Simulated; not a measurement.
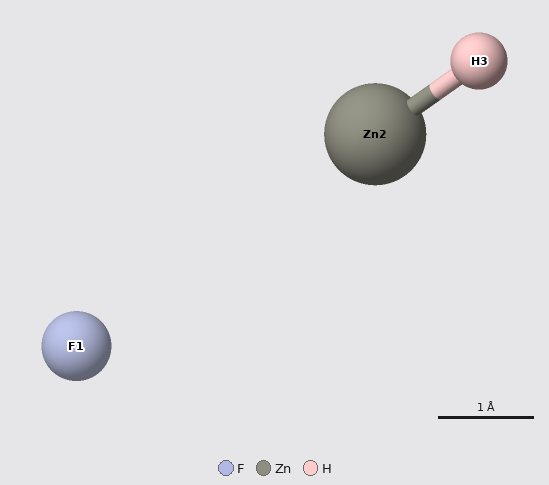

Fig. 1: The structure (ball-and-stick view, seen at an oblique angle; atoms are numbered from 1 in the order of the input). Sticks mark near contacts.

**Single-point calculation of ZnHF (part 1 of 2)**

System: ZnHF.
Method: CCSD(T)/STO-3G, RHF.

A bond length was changed on purpose from its optimised value. The run did not end well.

### Input file
```yaml
basis:
  gaussian:
    orbitals: STO-3G
crystal:
  periodic: [false, false, false]
  atoms:
    - {symbol: F, position_ang: [-3.263247, 1.906556, -1.569664]}
    - {symbol: Zn, position_ang: [0.059230, -0.032330, 0.028750]}
    - {symbol: H, position_ang: [1.210540, -0.710900, 0.581870]}
scf:
  omitted_lower_state_checks: [cluster_reference, increment]
accuracy: high
correlation:
  method: ccsd_t
  frozen_orbitals: {F: 1, H: 0, Zn: 5}
```

Launched with:
```bash
dft run in.yaml --threads 1 --pin off --max-ram 2610MiB --events-out events.jsonl --progress --plain --runs-dir runs
```

### The program's output
```
Functional definition: HF
  name "HF"
  exchange = exact_x
  correlation = 0
these checks for a lower state are left out or cut short: cluster_reference, increment
292 factors; integrals over basis functions are off by at most 3.5e-8 eV
mean field evaluation 1: about -50251.2385 eV, gradient 1.9e2 eV
mean field evaluation 2: about -50255.1530 eV, gradient 1.8e2 eV
mean field evaluation 4: about -50247.5502 eV, gradient 1.9e2 eV
mean field evaluation 8: about -50462.3182 eV, gradient 5.0e1 eV
mean field evaluation 16: about -50483.8621 eV, gradient 1.8e1 eV
mean field evaluation 32: about -50491.7342 eV, gradient 6.4e-2 eV
mean field evaluation 64: about -50491.7346 eV, gradient 9.4e-3 eV
mean field evaluation 96: about -50490.5646 eV, gradient 1.5e-5 eV
mean field evaluation 128: about -50491.7317 eV, gradient 4.4e-2 eV
mean field evaluation 160: about -50491.7334 eV, gradient 4.9e-9 eV
mean field evaluation 192: about -50491.7334 eV, gradient 2.4e-8 eV
mean field evaluation 224: about -50491.7355 eV, gradient 3.2e-2 eV
mean field evaluation 256: about -50490.2981 eV, gradient 1.0e1 eV
mean field evaluation 288: about -50487.5049 eV, gradient 3.2e0 eV
mean field evaluation 320: about -50487.6177 eV, gradient 2.7e1 eV
mean field evaluation 352: about -50491.7347 eV, gradient 1.9e-3 eV
mean field evaluation 384: about -50491.7007 eV, gradient 1.3e0 eV
mean field evaluation 416: about -50491.7341 eV, gradient 5.7e-4 eV
mean field evaluation 448: about -50490.4376 eV, gradient 1.7e0 eV
mean field evaluation 480: about -50449.4420 eV, gradient 6.4e1 eV
mean field evaluation 512: about -50457.0789 eV, gradient 4.0e1 eV
mean field evaluation 544: about -50491.7334 eV, gradient 5.1e-6 eV
mean field evaluation 576: about -50491.7347 eV, gradient 3.5e-3 eV
mean field evaluation 608: about -50491.7348 eV, gradient 2.5e-8 eV
mean field -50491.73476285 eV, -1855.5370280077 hartree, gradient 2.5e-8 eV, S^2 0.000000; 19 other end points of the search recorded, 0 dependent functions left out; unrestricted orbitals would lower it
6 core orbitals not correlated: weight in the atoms' cores, before any rotation towards them, 1.000 or more for the frozen orbitals, at most 0.000 for the correlated occupied ones
reference -50491.73476285 eV, -1855.5370280077 hartree; 14, 14 occupied and 4, 4 virtual orbitals, 292 factors
second order -9.18843673 eV of doubles, -0.00000000 eV of singles
cycle   1  -3.57548352 eV  change    -1.5e0 eV  update   1.7e-1
cycle   2  -4.75069106 eV  change    -1.2e0 eV  update   1.6e-1
cycle   3  -5.71158560 eV  change   -9.6e-1 eV  update   1.4e-1
cycle   4  -6.50274446 eV  change   -7.9e-1 eV  update   1.2e-1
cycle   5  -7.14970762 eV  change   -6.5e-1 eV  update   1.0e-1
cycle   6  -7.67150176 eV  change   -5.2e-1 eV  update   8.5e-2
cycle   7  -8.08588144 eV  change   -4.1e-1 eV  update   6.7e-2
cycle   8  -8.41064393 eV  change   -3.2e-1 eV  update   5.3e-2
cycle   9  -9.41415064 eV  change    -1.0e0 eV  update   4.1e-2
cycle  10  -9.02816459 eV  change    3.9e-1 eV  update   1.7e-2
cycle  11  -9.15682863 eV  change   -1.3e-1 eV  update   3.1e-2
cycle  12  -9.86853730 eV  change   -7.1e-1 eV  update   2.6e-2
cycle  13  -9.62221170 eV  change    2.5e-1 eV  update   1.3e-2
cycle  14  -9.64417117 eV  change   -2.2e-2 eV  update   1.9e-2
cycle  15  -9.63754862 eV  change    6.6e-3 eV  update   1.7e-2
cycle  16  -9.56733271 eV  change    7.0e-2 eV  update   1.6e-2
cycle  17  -9.61939037 eV  change   -5.2e-2 eV  update   1.9e-2
cycle  18  -9.62620940 eV  change   -6.8e-3 eV  update   1.5e-2
cycle  19  -9.72839189 eV  change   -1.0e-1 eV  update   1.6e-2
cycle  20  -9.90171477 eV  change   -1.7e-1 eV  update   1.4e-2
cycle  21  -9.98630103 eV  change   -8.5e-2 eV  update   9.9e-3
cycle  22  -10.06948394 eV  change   -8.3e-2 eV  update   9.1e-3
cycle  23  -10.19382745 eV  change   -1.2e-1 eV  update   8.5e-3
cycle  24  -10.30028436 eV  change   -1.1e-1 eV  update   7.0e-3
cycle  25  -10.38598317 eV  change   -8.6e-2 eV  update   5.8e-3
cycle  26  -10.42790261 eV  change   -4.2e-2 eV  update   4.4e-3
cycle  27  -10.43167103 eV  change   -3.8e-3 eV  update   4.0e-3
cycle  28  -10.47319803 eV  change   -4.2e-2 eV  update   3.5e-3
cycle  29  -10.48319223 eV  change   -1.0e-2 eV  update   2.9e-3
cycle  30  -10.50058318 eV  change   -1.7e-2 eV  update   2.6e-3
cycle  31  -10.50932788 eV  change   -8.7e-3 eV  update   2.3e-3
cycle  32  -10.51217644 eV  change   -2.8e-3 eV  update   2.1e-3
cycle  33  -10.51712601 eV  change   -4.9e-3 eV  update   2.0e-3
cycle  34  -10.52248124 eV  change   -5.4e-3 eV  update   2.0e-3
cycle  35  -10.52651042 eV  change   -4.0e-3 eV  update   1.9e-3
cycle  36  -10.52698946 eV  change   -4.8e-4 eV  update   1.9e-3
cycle  37  -10.52631384 eV  change    6.8e-4 eV  update   1.9e-3
cycle  38  -10.52534825 eV  change    9.7e-4 eV  update   1.9e-3
cycle  39  -10.52542023 eV  change   -7.2e-5 eV  update   1.9e-3
cycle  40  -10.52615113 eV  change   -7.3e-4 eV  update   1.9e-3
cycle  41  -10.52630349 eV  change   -1.5e-4 eV  update   1.9e-3
cycle  42  -10.52653147 eV  change   -2.3e-4 eV  update   1.9e-3
cycle  43  -10.52632929 eV  change    2.0e-4 eV  update   1.9e-3
cycle  44  -10.52627305 eV  change    5.6e-5 eV  update   1.9e-3
cycle  45  -10.52618350 eV  change    9.0e-5 eV  update   1.9e-3
cycle  46  -10.52667753 eV  change   -4.9e-4 eV  update   1.9e-3
cycle  47  -10.52734379 eV  change   -6.7e-4 eV  update   1.9e-3
cycle  48  -10.52735951 eV  change   -1.6e-5 eV  update   1.9e-3
cycle  49  -10.52666334 eV  change    7.0e-4 eV  update   1.9e-3
cycle  50  -10.52715075 eV  change   -4.9e-4 eV  update   1.9e-3
cycle  51  -10.52869861 eV  change   -1.5e-3 eV  update   1.8e-3
cycle  52  -10.53082719 eV  change   -2.1e-3 eV  update   1.8e-3
cycle  53  -10.53085103 eV  change   -2.4e-5 eV  update   1.8e-3
cycle  54  -10.53071371 eV  change    1.4e-4 eV  update   1.8e-3
cycle  55  -10.53099707 eV  change   -2.8e-4 eV  update   1.8e-3
cycle  56  -10.53137251 eV  change   -3.8e-4 eV  update   1.8e-3
cycle  57  -10.53256692 eV  change   -1.2e-3 eV  update   1.8e-3
cycle  58  -10.53316419 eV  change   -6.0e-4 eV  update   1.8e-3
cycle  59  -10.53252272 eV  change    6.4e-4 eV  update   1.8e-3
cycle  60  -10.53210815 eV  change    4.1e-4 eV  update   1.8e-3
cycle  61  -10.52523414 eV  change    6.9e-3 eV  update   1.8e-3
cycle  62  -10.52742021 eV  change   -2.2e-3 eV  update   1.8e-3
cycle  63  -10.52425034 eV  change    3.2e-3 eV  update   1.8e-3
cycle  64  -10.52622179 eV  change   -2.0e-3 eV  update   1.8e-3
cycle  65  -10.52681084 eV  change   -5.9e-4 eV  update   1.8e-3
cycle  66  -10.52695926 eV  change   -1.5e-4 eV  update   1.8e-3
cycle  67  -10.52565043 eV  change    1.3e-3 eV  update   1.8e-3
cycle  68  -10.52553948 eV  change    1.1e-4 eV  update   1.8e-3
cycle  69  -10.52720522 eV  change   -1.7e-3 eV  update   1.8e-3
cycle  70  -10.53169522 eV  change   -4.5e-3 eV  update   1.7e-3
cycle  71  -10.53173389 eV  change   -3.9e-5 eV  update   1.7e-3
cycle  72  -10.52923148 eV  change    2.5e-3 eV  update   1.7e-3
cycle  73  -10.52887517 eV  change    3.6e-4 eV  update   1.7e-3
cycle  74  -10.52867401 eV  change    2.0e-4 eV  update   1.7e-3
cycle  75  -10.52966839 eV  change   -9.9e-4 eV  update   1.7e-3
cycle  76  -10.52972700 eV  change   -5.9e-5 eV  update   1.7e-3
cycle  77  -10.52967362 eV  change    5.3e-5 eV  update   1.7e-3
cycle  78  -10.53014921 eV  change   -4.8e-4 eV  update   1.7e-3
cycle  79  -10.53060676 eV  change   -4.6e-4 eV  update   1.7e-3
cycle  80  -10.53121302 eV  change   -6.1e-4 eV  update   1.7e-3
cycle  81  -10.53274387 eV  change   -1.5e-3 eV  update   1.7e-3
cycle  82  -10.53393172 eV  change   -1.2e-3 eV  update   1.7e-3
cycle  83  -10.53603985 eV  change   -2.1e-3 eV  update   1.7e-3
cycle  84  -10.53475176 eV  change    1.3e-3 eV  update   1.6e-3
cycle  85  -10.53479313 eV  change   -4.1e-5 eV  update   1.6e-3
cycle  86  -10.52452011 eV  change    1.0e-2 eV  update   1.6e-3
cycle  87  -10.53024794 eV  change   -5.7e-3 eV  update   1.8e-3
cycle  88  -10.52962267 eV  change    6.3e-4 eV  update   1.7e-3
cycle  89  -10.53001831 eV  change   -4.0e-4 eV  update   1.6e-3
cycle  90  -10.53111500 eV  change   -1.1e-3 eV  update   1.6e-3
cycle  91  -10.52878695 eV  change    2.3e-3 eV  update   1.6e-3
cycle  92  -10.52947187 eV  change   -6.8e-4 eV  update   1.7e-3
cycle  93  -10.53545161 eV  change   -6.0e-3 eV  update   1.7e-3
cycle  94  -10.54036853 eV  change   -4.9e-3 eV  update   1.5e-3
cycle  95  -10.54492971 eV  change   -4.6e-3 eV  update   1.5e-3
cycle  96  -10.54698738 eV  change   -2.1e-3 eV  update   1.4e-3
cycle  97  -10.55737290 eV  change   -1.0e-2 eV  update   1.4e-3
cycle  98  -10.53916301 eV  change    1.8e-2 eV  update   1.3e-3
cycle  99  -10.54479345 eV  change   -5.6e-3 eV  update   2.0e-3
cycle 100  -10.53535896 eV  change    9.4e-3 eV  update   1.8e-3
cycle 101  -10.54365590 eV  change   -8.3e-3 eV  update   2.4e-3
cycle 102  -10.57726017 eV  change   -3.4e-2 eV  update   2.0e-3
cycle 103  -10.56099662 eV  change    1.6e-2 eV  update   9.3e-4
cycle 104  -10.55874305 eV  change    2.3e-3 eV  update   1.1e-3
cycle 105  -10.55445520 eV  change    4.3e-3 eV  update   1.2e-3
cycle 106  -10.55655249 eV  change   -2.1e-3 eV  update   1.4e-3
cycle 107  -10.56275245 eV  change   -6.2e-3 eV  update   1.3e-3
cycle 108  -10.57247091 eV  change   -9.7e-3 eV  update   1.0e-3
cycle 109  -10.57549950 eV  change   -3.0e-3 eV  update   7.5e-4
cycle 110  -10.57904505 eV  change   -3.5e-3 eV  update   6.9e-4
cycle 111  -10.57852647 eV  change    5.2e-4 eV  update   6.2e-4
cycle 112  -10.58328950 eV  change   -4.8e-3 eV  update   5.8e-4
cycle 113  -10.57629950 eV  change    7.0e-3 eV  update   5.9e-4
cycle 114  -10.57247992 eV  change    3.8e-3 eV  update   5.6e-4
cycle 115  -10.57957748 eV  change   -7.1e-3 eV  update   6.6e-4
cycle 116  -10.57733109 eV  change    2.2e-3 eV  update   5.2e-4
cycle 117  -10.57805405 eV  change   -7.2e-4 eV  update   5.1e-4
cycle 118  -10.57736691 eV  change    6.9e-4 eV  update   5.0e-4
cycle 119  -10.57656427 eV  change    8.0e-4 eV  update   5.0e-4
cycle 120  -10.57651811 eV  change    4.6e-5 eV  update   5.0e-4
cycle 121  -10.57646569 eV  change    5.2e-5 eV  update   5.0e-4
cycle 122  -10.57616714 eV  change    3.0e-4 eV  update   5.0e-4
cycle 123  -10.57605132 eV  change    1.2e-4 eV  update   5.0e-4
cycle 124  -10.57613654 eV  change   -8.5e-5 eV  update   5.0e-4
cycle 125  -10.57612860 eV  change    7.9e-6 eV  update   5.0e-4
cycle 126  -10.57539035 eV  change    7.4e-4 eV  update   4.9e-4
cycle 127  -10.57511067 eV  change    2.8e-4 eV  update   4.9e-4
cycle 128  -10.57504631 eV  change    6.4e-5 eV  update   4.8e-4
cycle 129  -10.57490974 eV  change    1.4e-4 eV  update   4.8e-4
cycle 130  -10.57513777 eV  change   -2.3e-4 eV  update   4.9e-4
cycle 131  -10.57513509 eV  change    2.7e-6 eV  update   4.8e-4
cycle 132  -10.57507146 eV  change    6.4e-5 eV  update   4.8e-4
cycle 133  -10.57519175 eV  change   -1.2e-4 eV  update   4.8e-4
cycle 134  -10.57484927 eV  change    3.4e-4 eV  update   4.8e-4
cycle 135  -10.57483097 eV  change    1.8e-5 eV  update   4.8e-4
cycle 136  -10.57464969 eV  change    1.8e-4 eV  update   4.8e-4
cycle 137  -10.57385489 eV  change    7.9e-4 eV  update   4.8e-4
cycle 138  -10.57324498 eV  change    6.1e-4 eV  update   4.7e-4
cycle 139  -10.57308314 eV  change    1.6e-4 eV  update   4.7e-4
cycle 140  -10.57265981 eV  change    4.2e-4 eV  update   4.6e-4
cycle 141  -10.57147573 eV  change    1.2e-3 eV  update   4.6e-4
cycle 142  -10.56988675 eV  change    1.6e-3 eV  update   4.4e-4
cycle 143  -10.56856315 eV  change    1.3e-3 eV  update   4.4e-4
cycle 144  -10.56754560 eV  change    1.0e-3 eV  update   4.2e-4
cycle 145  -10.56658533 eV  change    9.6e-4 eV  update   4.1e-4
cycle 146  -10.56633737 eV  change    2.5e-4 eV  update   4.0e-4
cycle 147  -10.56605675 eV  change    2.8e-4 eV  update   4.0e-4
cycle 148  -10.56553119 eV  change    5.3e-4 eV  update   3.9e-4
cycle 149  -10.56543212 eV  change    9.9e-5 eV  update   3.9e-4
cycle 150  -10.56546838 eV  change   -3.6e-5 eV  update   3.9e-4
cycle 151  -10.56570030 eV  change   -2.3e-4 eV  update   3.8e-4
```

Timing: the run behind this (3 atoms in its input) lasted 2.8 s of wall time on one thread of Arm Neoverse V2. The host was shared with other jobs. The program was a development build.
